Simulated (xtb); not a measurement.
**Frequency calculation, with input and output: C$_{2}$H$_{4}$Al (charge −1)**

- system: C$_{2}$H$_{4}$Al, charge −1, SMILES C#[C][AlH3-]
- method: GFN2-xTB (xtb 6.7.1 later snapshot)

The geometry was optimised with GFN2-xTB.

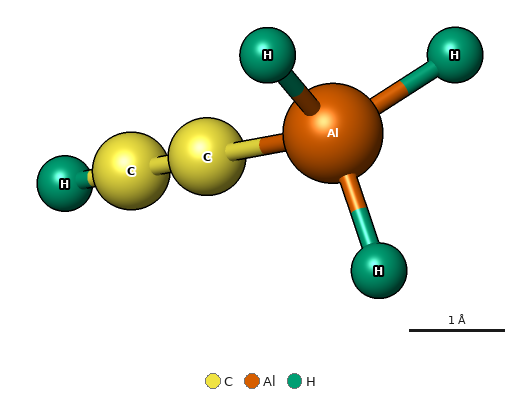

Fig. 1: The structure (ball-and-stick view, seen at a tilt). Sticks mark near contacts. Bond lengths as drawn: Al–C 2.02 Å, Al–H 1.62 Å, C–C 1.21 Å and C–H 1.06 Å.

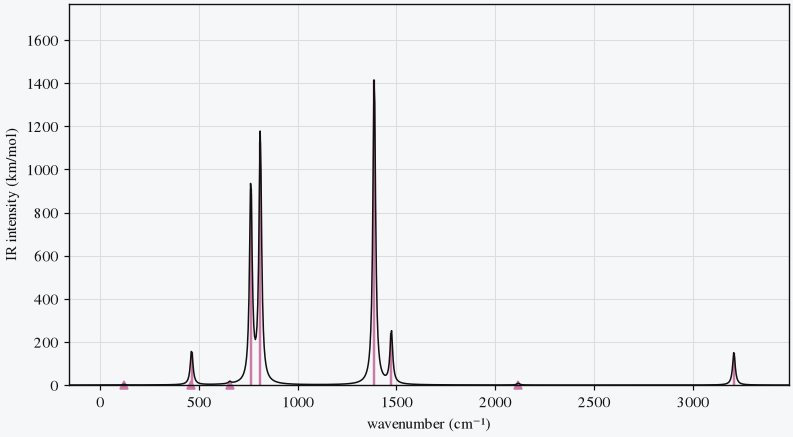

Fig. 2: Harmonic infrared spectrum, unscaled: sticks (degenerate modes added up, dark ones marked on the axis) with a Lorentzian envelope of 16 cm⁻¹ full width, scaled to the tallest stick. 15 modes from 121 to 3208 cm⁻¹, none imaginary. The strongest line is at 1388 cm⁻¹ (1415 km/mol). All modes, in cm⁻¹ (km/mol): 121 (1.3), 121 (1.3), 462 (2.7), 464 (78), 464 (78), 657 (4.5), 657 (4.5), 764 (455), 764 (455), 812 (1126), 1388 (707), 1388 (708), 1475 (240), 2117 (8.2), 3208 (147).

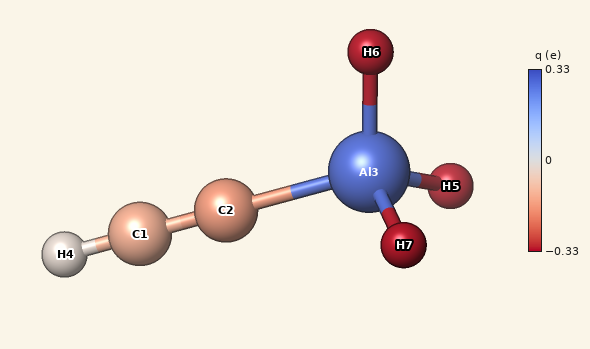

Fig. 3: Mulliken charges, as the colour of each atom (ball-and-stick view, seen at a tilt; atoms are numbered from 1 in the order of the input). By element: C −0.17 to −0.13, Al +0.28 and H −0.32 to −0.02 e.

These pictures come from the run below.

**The input (coord)**
```
$coord
     -1.737867733251     -3.569560368589      0.067992345964  c
     -0.739090784602     -1.509362050261      0.026607343835  c
      0.930463349243      1.912686297040     -0.036547303250  al
     -2.612735339908     -5.375685009462      0.103481402585  h
      0.531617753380      3.214443035250     -2.786004328275  h
     -0.307288365125      3.714426773303      2.116342081491  h
      3.934901120263      1.613089117242      0.508147354912  h
$end
```

Launch command:
```bash
xtb coord -c -1 --uhf 0 --hess --gfn 2 | tee xtb.out
```

**The program's output**
```
* xtb version 6.7.1
   ID    Z sym.   atoms
    1    6 c      1, 2
    2   13 al     3
    3    1 h      4-7

           -------------------------------------------------
          |                Calculation Setup                |
           -------------------------------------------------

          program call               : xtb coord -c -1 --uhf 0 --hess --gfn 2
          coordinate file            : coord
          omp threads                :                     1

           -------------------------------------------------
          |                 G F N 2 - x T B                 |
           -------------------------------------------------

      * Hamiltonian:
        H0-scaling (s, p, d)           1.850000    2.230000    2.230000
        zeta-weighting                 0.500000
      * Dispersion:
        s8                             2.700000
        a1                             0.520000
        a2                             5.000000
        s9                             5.000000
      * Repulsion:
        kExp                           1.500000    1.000000
        rExp                           1.000000
      * Coulomb:
        alpha                          2.000000
        third order                    shell-resolved
        anisotropic                    true
        a3                             3.000000
        a5                             4.000000
        cn-shift                       1.200000
        cn-exp                         4.000000
        max-rad                        5.000000

          ...................................................
          :                      SETUP                      :
          :.................................................:
          :  # basis functions                  22          :
          :  # atomic orbitals                  21          :
          :  # shells                           11          :
          :  # electrons                        16          :
          :  max. iterations                   250          :
          :  Hamiltonian                  GFN2-xTB          :
          :  restarted?                      false          :
          :  GBSA solvation                  false          :
          :  PC potential                    false          :
          :  electronic temp.          300.0000000     K    :
          :  accuracy                    1.0000000          :
          :  -> integral cutoff          0.2500000E+02      :
          :  -> integral neglect         0.1000000E-07      :
          :  -> SCF convergence          0.1000000E-05 Eh   :
          :  -> wf. convergence          0.1000000E-03 e    :
          :  Broyden damping             0.4000000          :
          :  net charge                         -1          :
          :  unpaired electrons                  0          :
          ...................................................

 iter      E             dE          RMSdq      gap      omega  full diag
   1     -7.4960451 -0.749605E+01  0.159E+01    3.81       0.0  T
   2     -7.5795209 -0.834758E-01  0.973E+00    5.23       1.0  T
   3     -7.6624219 -0.829011E-01  0.448E+00    5.67       1.0  T
   4     -7.6015070  0.609149E-01  0.437E+00    5.09       1.0  T
   5     -7.6877159 -0.862089E-01  0.177E+00    5.16       1.0  T
   6     -7.6850385  0.267744E-02  0.128E+00    5.10       1.0  T
   7     -7.6877194 -0.268096E-02  0.622E-01    5.14       1.0  T
   8     -7.6883339 -0.614468E-03  0.586E-02    5.19       1.0  T
   9     -7.6883363 -0.245167E-05  0.247E-02    5.18       1.5  T
  10     -7.6883369 -0.560570E-06  0.441E-03    5.18       8.6  T
  11     -7.6883369 -0.383791E-07  0.811E-04    5.18      46.6  T
  12     -7.6883369 -0.134384E-08  0.284E-04    5.18     133.1  T

   *** convergence criteria satisfied after 12 iterations ***

         #    Occupation            Energy/Eh            Energy/eV
      -------------------------------------------------------------
         1        2.0000           -0.4137522             -11.2588
         2        2.0000           -0.3462033              -9.4207
         3        2.0000           -0.2934337              -7.9847
         4        2.0000           -0.2255313              -6.1370
         5        2.0000           -0.2255308              -6.1370
         6        2.0000           -0.2047714              -5.5721
         7        2.0000           -0.1982195              -5.3938
         8        2.0000           -0.1981948              -5.3932 (HOMO)
         9                         -0.0077060              -0.2097 (LUMO)
        10                         -0.0077036              -0.2096
        11                          0.0567271               1.5436
        12                          0.0740040               2.0138
        13                          0.0740576               2.0152
       ...                                ...                  ...
        21                          1.4275393              38.8453
      -------------------------------------------------------------
                  HL-Gap            0.1904888 Eh            5.1835 eV
             Fermi-level           -0.1029504 Eh           -2.8014 eV

 SCC (total)                   0 d,  0 h,  0 min,  0.003 sec
 SCC setup                      ...        0 min,  0.000 sec (  1.999%)
 Dispersion                     ...        0 min,  0.000 sec (  0.907%)
 classical contributions        ...        0 min,  0.000 sec (  0.217%)
 integral evaluation            ...        0 min,  0.000 sec ( 12.105%)
 iterations                     ...        0 min,  0.002 sec ( 61.560%)
 molecular gradient             ...        0 min,  0.001 sec ( 20.359%)
 printout                       ...        0 min,  0.000 sec (  2.413%)

         :::::::::::::::::::::::::::::::::::::::::::::::::::::
         ::                     SUMMARY                     ::
         :::::::::::::::::::::::::::::::::::::::::::::::::::::
         :: total energy              -7.544850092021 Eh    ::
         :: gradient norm              0.000067307034 Eh/a0 ::
         :: HOMO-LUMO gap              5.183464463713 eV    ::
         ::.................................................::
         :: SCC energy                -7.688336190082 Eh    ::
         :: -> isotropic ES            0.134383380981 Eh    ::
         :: -> anisotropic ES          0.014422735469 Eh    ::
         :: -> anisotropic XC          0.009344361868 Eh    ::
         :: -> dispersion             -0.005454672722 Eh    ::
         :: repulsion energy           0.143486098061 Eh    ::
         :: add. restraining           0.000000000000 Eh    ::
         :: total charge              -1.000000000000 e     ::
         :::::::::::::::::::::::::::::::::::::::::::::::::::::

           -------------------------------------------------
          |                Numerical Hessian                |
           -------------------------------------------------
step length          :   0.00500
SCC accuracy         :   0.30000
Hessian scale factor :   1.00000
frozen atoms in %    :   0.00000    0
RMS gradient         :   0.00007
estimated CPU  time      0.00 min

writing file <hessian>, containing the non-mass-weighted Hessian matrix in atomic units (Eₕ/Bohr²).

 projected vibrational frequencies (cm⁻¹)
eigval :       -0.00    -0.00    -0.00     0.00     0.00     0.00
eigval :      120.94   120.97   461.56   464.10   464.18   656.90
eigval :      656.94   763.75   763.90   811.57  1388.02  1388.16
eigval :     1474.60  2116.96  3207.96
           -------------------------------------------------
          |                Property Printout                |
           -------------------------------------------------

    * Orbital Energies and Occupations

         #    Occupation            Energy/Eh            Energy/eV
      -------------------------------------------------------------
         1        2.0000           -0.4137530             -11.2588
         2        2.0000           -0.3462035              -9.4207
         3        2.0000           -0.2934319              -7.9847
         4        2.0000           -0.2255327              -6.1371
         5        2.0000           -0.2255322              -6.1370
         6        2.0000           -0.2047725              -5.5721
         7        2.0000           -0.1982190              -5.3938
         8        2.0000           -0.1981943              -5.3931 (HOMO)
         9                         -0.0077070              -0.2097 (LUMO)
        10                         -0.0077047              -0.2097
        11                          0.0567283               1.5437
        12                          0.0740045               2.0138
        13                          0.0740581               2.0152
        14                          0.1905300               5.1846
        15                          0.1905395               5.1848
        16                          0.2608486               7.0981
        17                          0.3896836              10.6038
        18                          0.8791651              23.9233
        19                          1.0482451              28.5242
       ...                                ...                  ...
        21                          1.4275379              38.8453
      -------------------------------------------------------------
                  HL-Gap            0.1904873 Eh            5.1834 eV
             Fermi-level           -0.1029507 Eh           -2.8014 eV

     #   Z          covCN         q      C6AA      α(0)
     1   6          1.909    -0.135    34.897     9.540
     2   6          1.814    -0.168    36.023     9.698
     3  13          3.404     0.276    95.449    19.908
     4   1          0.927    -0.023     3.480     2.917
     5   1          0.857    -0.317    25.894     7.972
     6   1          0.857    -0.317    25.891     7.972
     7   1          0.857    -0.317    25.880     7.970

 Mol. C6AA /au·bohr⁶  :       1483.923642
 Mol. C8AA /au·bohr⁸  :      47155.213043
 Mol. α(0) /au        :         65.977821

Wiberg/Mayer (AO) data.
largest (>0.10) Wiberg bond orders for each atom

 ---------------------------------------------------------------------------
     #   Z sym  total        # sym  WBO       # sym  WBO       # sym  WBO
 ---------------------------------------------------------------------------
     1   6      3.968 --     2      2.882     4      0.964     3      0.119
     2   6      3.783 --     1      2.882     3      0.830
     3  13      3.467 --     7      0.833     6      0.833     5      0.833
                             2      0.830     1      0.119
     4   1      0.999 --     1      0.964
     5   1      0.900 --     3      0.833
     6   1      0.900 --     3      0.833
     7   1      0.900 --     3      0.833
 ---------------------------------------------------------------------------

Topologies differ in total number of bonds
Writing topology from bond orders to xtbtopo.mol

molecular dipole:
                 x           y           z       tot (Debye)
 q only:       -0.643      -1.322       0.025
   full:       -0.785      -1.615       0.031       4.565
molecular quadrupole (traceless):
                xx          xy          yy          xz          yz          zz
 q only:        1.648      -4.559      -5.511       0.087       0.180       3.863
  q+dip:        0.616      -1.718      -2.069       0.032       0.065       1.453
   full:        1.055      -2.925      -3.535       0.055       0.115       2.480

           -------------------------------------------------
          |               Frequency Printout                |
           -------------------------------------------------
 projected vibrational frequencies (cm⁻¹)
eigval :       -0.00    -0.00    -0.00     0.00     0.00     0.00
eigval :      120.94   120.97   461.56   464.10   464.18   656.90
eigval :      656.94   763.75   763.90   811.57  1388.02  1388.16
Refinement of some symmetry elements was terminated before convergence was reached.
Some symmetry elements may remain unidentified.
Molecule has the following symmetry elements: (C3) 3*(sigma)
It seems to be the C3v point group
eigval :     1474.60  2116.96  3207.96
 reduced masses (amu)
    1:      3.36    2:      6.91    3:      5.64    4:      4.92    5:      5.85    6:      1.16
    7:      3.27    8:      3.27    9:      6.18   10:      1.22   11:      1.22   12:      1.24
   13:      1.24   14:      1.09   15:      1.09   16:      1.15   17:      1.05   18:      1.05
   19:      1.02   20:      6.14   21:      1.15
 IR intensities (km·mol⁻¹)
    1:     15.18    2:     18.47    3:      3.54    4:     15.71    5:     14.62    6:      2.75
    7:      1.32    8:      1.32    9:      2.73   10:     77.64   11:     77.51   12:      4.47
   13:      4.47   14:    455.42   15:    455.32   16:   1126.41   17:    707.34   18:    707.70
   19:    239.91   20:      8.24   21:    147.43
 Raman intensities (Ä⁴*amu⁻¹)
    1:      0.00    2:      0.00    3:      0.00    4:      0.00    5:      0.00    6:      0.00
    7:      0.00    8:      0.00    9:      0.00   10:      0.00   11:      0.00   12:      0.00
   13:      0.00   14:      0.00   15:      0.00   16:      0.00   17:      0.00   18:      0.00
   19:      0.00   20:      0.00   21:      0.00
 output can be read by thermo (or use thermo option).
 writing <g98.out> molden fake output.
 recommended (thermochemical) frequency scaling factor: 1.0
           -------------------------------------------------
          |             Thermodynamic Functions             |
           -------------------------------------------------

c3v symmetry found (for desy threshold:  0.10E+00) used in thermo

          ...................................................
          :                      SETUP                      :
          :.................................................:
          :  # frequencies                          15      :
          :  # imaginary freq.                       0      :
          :  linear?                             false      :
          :  only rotor calc.                    false      :
          :  symmetry                              c3v      :
          :  rotational number                       3      :
          :  scaling factor                  1.0000000      :
          :  rotor cutoff                   50.0000000 cm⁻¹ :
          :  imag. cutoff                  -20.0000000 cm⁻¹ :
          :.................................................:

    mode    ω/cm⁻¹     T·S(HO)/kcal·mol⁻¹    T·S(FR)/kcal·mol⁻¹   T·S(vib)
   ------------------------------------------------------------------------
       1    120.94    -0.91986 ( 97.16%)    -0.79437 (  2.84%)    -0.91630
       2    120.97    -0.91972 ( 97.16%)    -0.79430 (  2.84%)    -0.91616
   ------------------------------------------------------------------------

   temp. (K)  partition function   enthalpy   heat capacity  entropy
                                   cal/mol     cal/K/mol   cal/K/mol   J/K/mol
 298.15  VIB   8.43                 1685.953     11.999      9.867
         ROT  0.802E+04              888.727      2.981     20.845
         INT  0.676E+05             2574.681     14.979     30.712
         TR   0.125E+26             1481.212      4.968     37.938
         TOT                        4055.8931    19.9474    68.6498   287.2307

       T/K    H(0)-H(T)+PV         H(T)/Eh          T*S/Eh         G(T)/Eh
   ------------------------------------------------------------------------
    298.15    0.646348E-02    0.403182E-01    0.326177E-01    0.770052E-02
   ------------------------------------------------------------------------

         :::::::::::::::::::::::::::::::::::::::::::::::::::::
         ::                  THERMODYNAMIC                  ::
         :::::::::::::::::::::::::::::::::::::::::::::::::::::
         :: total free energy          -7.537149574376 Eh   ::
         ::.................................................::
         :: total energy               -7.544850092086 Eh   ::
         :: zero point energy           0.033854765128 Eh   ::
         :: G(RRHO) w/o ZPVE           -0.026154247419 Eh   ::
         :: G(RRHO) contrib.            0.007700517709 Eh   ::
         :::::::::::::::::::::::::::::::::::::::::::::::::::::

           -------------------------------------------------
          | TOTAL ENERGY               -7.544850092086 Eh   |
          | TOTAL ENTHALPY             -7.504531849903 Eh   |
          | TOTAL FREE ENERGY          -7.537149574376 Eh   |
          | GRADIENT NORM               0.000067072108 Eh/α |
          | HOMO-LUMO GAP               5.183422351379 eV   |
           -------------------------------------------------

------------------------------------------------------------------------
------------------------------------------------------------------------
 total:
 *  cpu-time:     0 d,  0 h,  0 min,  0.079 sec
 * ratio c/w:     1.000 speedup
 SCF:
 *  cpu-time:     0 d,  0 h,  0 min,  0.003 sec
 * ratio c/w:     1.000 speedup
 analytical hessian:
 *  cpu-time:     0 d,  0 h,  0 min,  0.068 sec
 * ratio c/w:     1.000 speedup
```

**File vibspectrum**
```
$vibrational spectrum
#  mode     symmetry     wave number   IR intensity    selection rules
#                         cm**(-1)      (km*mol⁻¹)        IR
     1                      -0.00         0.00000          -
     2                      -0.00         0.00000          -
     3                      -0.00         0.00000          -
     4                       0.00         0.00000          -
     5                       0.00         0.00000          -
     6                       0.00         0.00000          -
     7        a            120.94         1.31670         YES
     8        a            120.97         1.31589         YES
     9        a            461.56         2.73179         YES
    10        a            464.10        77.64145         YES
    11        a            464.18        77.51402         YES
    12        a            656.90         4.47485         YES
    13        a            656.94         4.47009         YES
    14        a            763.75       455.42425         YES
    15        a            763.90       455.31993         YES
    16        a            811.57      1126.41452         YES
    17        a           1388.02       707.33878         YES
    18        a           1388.16       707.70026         YES
    19        a           1474.60       239.91424         YES
    20        a           2116.96         8.24153         YES
    21        a           3207.96       147.43135         YES
$end
```

**Summary**

| quantity | value |
| --- | --- |
| outcome | converged |
| electrons treated | 16 |
| total energy | −7.544850 hartree |
| dispersion energy | −0.005455 hartree |
| basis functions | 22 |
| HOMO | −5.39 eV |
| LUMO | −0.21 eV |
| zero-point energy | 0.033855 hartree |
| wavenumbers, lowest and highest | 121 and 3208 cm⁻¹ |
| hardware | 1 thread of Arm Neoverse V1, 24 GiB of memory available, shared host |
| peak memory | 0.072 GiB |
